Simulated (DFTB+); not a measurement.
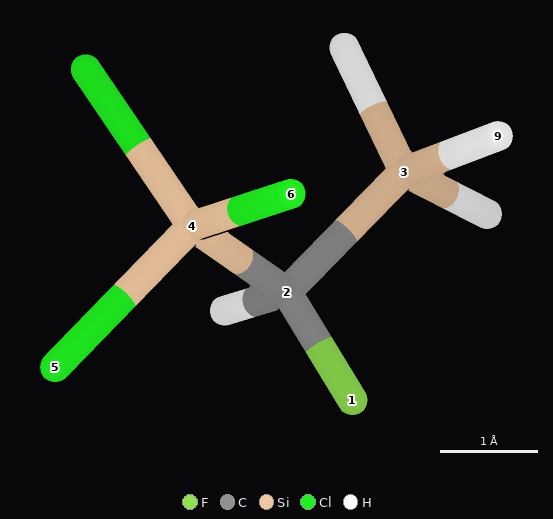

*The input geometry (stick view, seen at a tilt; atoms are numbered from 1 in the order of the input).*

Bond lengths as drawn: Cl–Si 2.01 to 2.12 Å, C–F 1.35 Å, C–H 1.09 Å, C–Si 1.80 to 1.83 Å and H–Si 1.49 to 1.54 Å.

## Single-point calculation, with input and output: CH4Cl3FSi2

- system: CH4Cl3FSi2
- method: GFN2-xTB, R-SCC, dispersion built in (DFTB+ 25.1)

The geometry: force field.

**Input (dftb_in.hsd)**
```
# GFN2-XTB single point
Geometry = GenFormat {
  11 C
  F C Si Cl H
     1  1     -1.558900     -1.073100      0.532600
     2  2     -0.521100     -0.642400     -0.208700
     3  3      0.965100     -0.921300      0.770000
     4  3     -0.556100      1.138900     -0.630900
     5  4     -2.310900      1.492600     -1.760200
     6  4     -0.759600      2.436500      0.950300
     7  4      0.923700      1.815600     -1.804300
     8  5     -0.469700     -1.244800     -1.114100
     9  5      1.018500     -0.121300      2.086000
    10  5      2.219800     -0.579800      0.033200
    11  5      1.114500     -2.357800      1.166800
}
Hamiltonian = xTB {
  Method = "GFN2-xTB"
  Charge = 0
  MaxSCCIterations = 100
  Mixer = Anderson {
    MixingParameter = 0.2
  }
}
Options = {
  WriteResultsTag = Yes
}
ParserOptions = {
  ParserVersion = 14
}
```

Command:
```bash
dftb+ > dftb.out
```

**The program's output**
```
|  DFTB+ development version (commit: a23bfb2)

Reading input file 'dftb_in.hsd'
Parser version: 14

--------------------------------------------------------------------------------

Processed input in HSD format written to 'dftb_pin.hsd'

Starting initialization...
--------------------------------------------------------------------------------
OpenMP threads:              1
Chosen random seed:          197386425
Current stacksize:           unlimited
Mode:                        Static calculation
Self consistent charges:     Yes
SCC-tolerance:                 0.100000E-04
Max. scc iterations:                    100
Shell resolved Hubbard:      Yes
Spin polarisation:           No
Nr. of up electrons:            22.000000
Nr. of down electrons:          22.000000
Periodic boundaries:         No
Electronic solver:           Relatively robust
Mixer:                       Anderson mixer
Mixing parameter:                  0.200000
Nr. of chrg. vectors to mix:              4
Max. SCC-cycles:                        100
tblite library version:      0.3.0
-> parametrization:          GFN2-xTB
-> repulsion:                Yes
-> dispersion:               Yes
-> halogen bonding:          No
-> electrostatics:           Yes
   -> isotropic:             Yes
   -> anisotropic:           Yes
   -> third-order:           Yes
Electronic temperature:              0.950045E-03 H      0.258520E-01 eV
Initial charges:             Set automatically (system chrg:   0.000E+00)
Included shells:             F:  s, p
                             C:  s, p
                            Si:  s, p, d
                            Cl:  s, p, d
                             H:  s
Extra options:
                             Mulliken analysis

--------------------------------------------------------------------------------

***  Geometry step: 0

 iSCC Total electronic   Diff electronic      SCC error
    1   -0.25726960E+02    0.00000000E+00    0.16198182E+01
    2   -0.25751616E+02   -0.25726960E+02    0.15911080E+01
    3   -0.25949971E+02   -0.24656419E-01    0.10393113E+01
    4   -0.26178886E+02   -0.19835457E+00    0.65310609E+00
    5   -0.25424717E+02   -0.22891465E+00    0.13358582E+01
    6   -0.26188240E+02    0.75416903E+00    0.25431979E+00
    7   -0.26189932E+02   -0.76352379E+00    0.24967108E+00
    8   -0.26198557E+02   -0.16912003E-02    0.84613954E-01
    9   -0.26199307E+02   -0.86253124E-02    0.38635580E-01
   10   -0.26199968E+02   -0.74991302E-03    0.13328614E-01
   11   -0.26200045E+02   -0.66062496E-03    0.13039572E-01
   12   -0.26200146E+02   -0.77623044E-04    0.78549841E-02
   13   -0.26200222E+02   -0.10137668E-03    0.60976896E-02
   14   -0.26200257E+02   -0.75581133E-04    0.51031083E-02
   15   -0.26200299E+02   -0.35031860E-04    0.33915062E-02
   16   -0.26200325E+02   -0.41756730E-04    0.25442066E-02
   17   -0.26200331E+02   -0.26519509E-04    0.20491548E-02
   18   -0.26200332E+02   -0.55158478E-05    0.92261655E-03
   19   -0.26200331E+02   -0.84089946E-06    0.71496004E-03
   20   -0.26200332E+02    0.11590931E-05    0.56998534E-03
   21   -0.26200335E+02   -0.15750421E-05    0.47087631E-03
   22   -0.26200336E+02   -0.29430053E-05    0.42193278E-03
   23   -0.26200334E+02   -0.55808856E-06    0.34075029E-03
   24   -0.26200332E+02    0.13639619E-05    0.18004077E-03
   25   -0.26200331E+02    0.25246314E-05    0.84584200E-04
   26   -0.26200331E+02    0.85956600E-06    0.77598013E-04
   27   -0.26200330E+02   -0.56376805E-08    0.60341341E-04
   28   -0.26200330E+02    0.48850109E-06    0.45419102E-04
   29   -0.26200330E+02    0.63684071E-06    0.39044704E-04
   30   -0.26200329E+02    0.26496341E-06    0.33895212E-04
   31   -0.26200329E+02    0.47919507E-07    0.24174921E-04
   32   -0.26200329E+02    0.64322204E-07    0.14691807E-04
   33   -0.26200329E+02    0.50574666E-07    0.10477799E-04
   34   -0.26200329E+02    0.16172066E-07    0.93904697E-05

Total Energy:                      -26.1080186747 H         -710.4353 eV
Extrapolated to 0K:                -26.1080186747 H         -710.4353 eV
Total Mermin free energy:          -26.1080186747 H         -710.4353 eV
Force related energy:              -26.1080186747 H         -710.4353 eV

--------------------------------------------------------------------------------
--------------------------------------------------------------------------------
SCC                                    +       0.04 ( 92.4%)       0.06 ( 96.7%)
--------------------------------------------------------------------------------
Missing                                +       0.00 (  7.6%)       0.00 (  3.3%)
Total                                  =       0.05 (100.0%)       0.06 (100.0%)
--------------------------------------------------------------------------------
```

**File detailed.out**
```
Fermi distribution function

Calculation with static geometry

********************************************************************************
 iSCC Total electronic   Diff electronic      SCC error
   34   -0.26200329E+02    0.16172066E-07    0.93904697E-05
********************************************************************************

 Total charge:     0.00000000

 Atomic gross charges (e)
 Atom           Charge
    1      -0.24788331
    2      -0.04082085
    3       0.47652987
    4       0.57854449
    5      -0.23342200
    6      -0.16584550
    7      -0.15532032
    8       0.04445284
    9      -0.08372792
   10      -0.09491336
   11      -0.07759395

Nr. of electrons (up):     44.00000000
Atom populations (up)
 Atom       Population
    1       7.24788331
    2       4.04082085
    3       3.52347013
    4       3.42145551
    5       7.23342200
    6       7.16584550
    7       7.15532032
    8       0.95554716
    9       1.08372792
   10       1.09491336
   11       1.07759395

l-shell populations (up)
 Atom Sh.   l       Population
    1   1   0       1.78637964
    1   2   1       5.46150367
    2   1   0       1.05184257
    2   2   1       2.98897827
    3   1   0       1.41702662
    3   2   1       1.89687022
    3   3   2       0.20957329
    4   1   0       1.30464859
    4   2   1       1.60985390
    4   3   2       0.50695302
    5   1   0       1.96919789
    5   2   1       5.26309500
    5   3   2       0.00112910
    6   1   0       1.96053327
    6   2   1       5.20311192
    6   3   2       0.00220031
    7   1   0       1.95526950
    7   2   1       5.19777931
    7   3   2       0.00227151
    8   1   0       0.95554716
    9   1   0       1.08372792
   10   1   0       1.09491336
   11   1   0       1.07759395

Orbital populations (up)
 Atom Sh.   l   m       Population  Label
    1   1   0   0       1.78637964  s
    1   2   1  -1       1.92206596  p_y
    1   2   1   0       1.83166083  p_z
    1   2   1   1       1.70777688  p_x
    2   1   0   0       1.05184257  s
    2   2   1  -1       1.04682430  p_y
    2   2   1   0       0.98929513  p_z
    2   2   1   1       0.95285885  p_x
    3   1   0   0       1.41702662  s
    3   2   1  -1       0.63950064  p_y
    3   2   1   0       0.65227735  p_z
    3   2   1   1       0.60509224  p_x
    3   3   2  -2       0.03693118  d_xy
    3   3   2  -1       0.03808754  d_yz
    3   3   2   0       0.06273103  d_z2
    3   3   2   1       0.07237696  d_xz
    3   3   2   2      -0.00055342  d_x2-y2
    4   1   0   0       1.30464859  s
    4   2   1  -1       0.63021546  p_y
    4   2   1   0       0.49427649  p_z
    4   2   1   1       0.48536195  p_x
    4   3   2  -2       0.14311186  d_xy
    4   3   2  -1       0.09670363  d_yz
    4   3   2   0       0.06310551  d_z2
    4   3   2   1       0.11730959  d_xz
    4   3   2   2       0.08672244  d_x2-y2
    5   1   0   0       1.96919789  s
    5   2   1  -1       1.89060109  p_y
    5   2   1   0       1.77234058  p_z
    5   2   1   1       1.60015334  p_x
    5   3   2  -2      -0.00048442  d_xy
    5   3   2  -1       0.00108184  d_yz
    5   3   2   0       0.00007351  d_z2
    5   3   2   1       0.00046892  d_xz
    5   3   2   2      -0.00001075  d_x2-y2
    6   1   0   0       1.96053327  s
    6   2   1  -1       1.69195405  p_y
    6   2   1   0       1.63098328  p_z
    6   2   1   1       1.88017460  p_x
    6   3   2  -2      -0.00036553  d_xy
    6   3   2  -1      -0.00028612  d_yz
    6   3   2   0       0.00247996  d_z2
    6   3   2   1       0.00050258  d_xz
    6   3   2   2      -0.00013058  d_x2-y2
    7   1   0   0       1.95526950  s
    7   2   1  -1       1.82105425  p_y
    7   2   1   0       1.72549593  p_z
    7   2   1   1       1.65122913  p_x
    7   3   2  -2      -0.00062309  d_xy
    7   3   2  -1       0.00149185  d_yz
    7   3   2   0       0.00046646  d_z2
    7   3   2   1      -0.00002136  d_xz
    7   3   2   2       0.00095766  d_x2-y2
    8   1   0   0       0.95554716  s
    9   1   0   0       1.08372792  s
   10   1   0   0       1.09491336  s
   11   1   0   0       1.07759395  s

Fermi level:                        -0.3306793711 H           -8.9982 eV
Band energy:                       -26.7455459601 H         -727.7833 eV
TS:                                  0.0000000000 H            0.0000 eV
Band free energy (E-TS):           -26.7455459601 H         -727.7833 eV
Extrapolated E(0K):                -26.7455459601 H         -727.7833 eV
Input / Output electrons (q):     44.0000000000     44.0000000000

Energy H0:                         -26.2516222948 H         -714.3430 eV
Energy SCC:                          0.0512929411 H            1.3958 eV
Total Electronic energy:           -26.2003293536 H         -712.9472 eV
Repulsive energy:                    0.1047606817 H            2.8507 eV
Total energy:                      -26.1080186747 H         -710.4353 eV
Extrapolated to 0:                 -26.1080186747 H         -710.4353 eV
Total Mermin free energy:          -26.1080186747 H         -710.4353 eV
Force related energy:              -26.1080186747 H         -710.4353 eV

Non-constrained calculation

SCC converged

Dipole moment:    0.74616868   -0.44811312   -0.08676966 au
Dipole moment:    1.89657176   -1.13899004   -0.22054650 Debye
```

**File band.out**
```
 KPT            1  SPIN            1  KWEIGHT    1.0000000000000000
     1    -29.8297  2.00000
     2    -29.2347  2.00000
     3    -28.8969  2.00000
     4    -22.8676  2.00000
     5    -21.1305  2.00000
     6    -19.5485  2.00000
     7    -16.5285  2.00000
     8    -15.4612  2.00000
     9    -14.6456  2.00000
    10    -14.3834  2.00000
    11    -13.7049  2.00000
    12    -13.5450  2.00000
    13    -13.1820  2.00000
    14    -12.7959  2.00000
    15    -12.6960  2.00000
    16    -12.4997  2.00000
    17    -12.4728  2.00000
    18    -12.3739  2.00000
    19    -12.2220  2.00000
    20    -12.1440  2.00000
    21    -12.0896  2.00000
    22    -11.6393  2.00000
    23     -6.3572  0.00000
    24     -6.0371  0.00000
    25     -5.6635  0.00000
    26     -5.4835  0.00000
    27     -5.1289  0.00000
    28     -4.4691  0.00000
    29     -3.3015  0.00000
    30     -3.1624  0.00000
    31     -2.7606  0.00000
    32     -1.3553  0.00000
    33     -1.1252  0.00000
    34     -0.4680  0.00000
    35     -0.4442  0.00000
    36     -0.4183  0.00000
    37     -0.2391  0.00000
    38     -0.2170  0.00000
    39     -0.1488  0.00000
    40     -0.1101  0.00000
    41      0.0448  0.00000
    42      0.2212  0.00000
    43      0.2623  0.00000
    44      0.3027  0.00000
    45      0.5514  0.00000
    46      0.8569  0.00000
    47      1.0127  0.00000
    48      3.8684  0.00000
    49      4.5865  0.00000
    50      5.7119  0.00000
    51      7.5934  0.00000
    52     11.5525  0.00000
    53     15.5802  0.00000
    54     16.2687  0.00000
    55     18.4476  0.00000
    56     19.8429  0.00000
    57     22.1747  0.00000
```

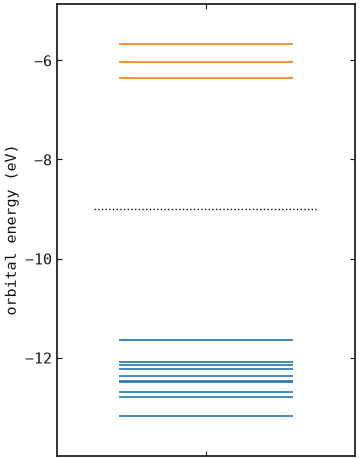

*Orbital energies near the frontier; the dotted line parts filled from empty levels, and levels within 0.02 eV of each other stand side by side.*

Highest filled −11.64 eV, lowest empty −6.36 eV, 5.28 eV apart.

**Summary**

| quantity | value |
| --- | --- |
| outcome | converged |
| Mermin free energy | −26.108019 hartree |
| basis functions | 57 |
| HOMO | −11.64 eV |
| LUMO | −6.36 eV |
| dipole moment | 2.22 D |
| hardware | 1 thread of AMD EPYC (Zen 3), 24 GiB of memory available, shared host |
| peak memory | 0.072 GiB |

**Remarks**

Settings noted for this run: mixer_damping.

The DFTB+ run behind this (11 atoms in its input) needed 0.1 s (wall time) on one thread of AMD EPYC 7B13 (Zen 3). The machine was shared with other jobs, which can slow a run.
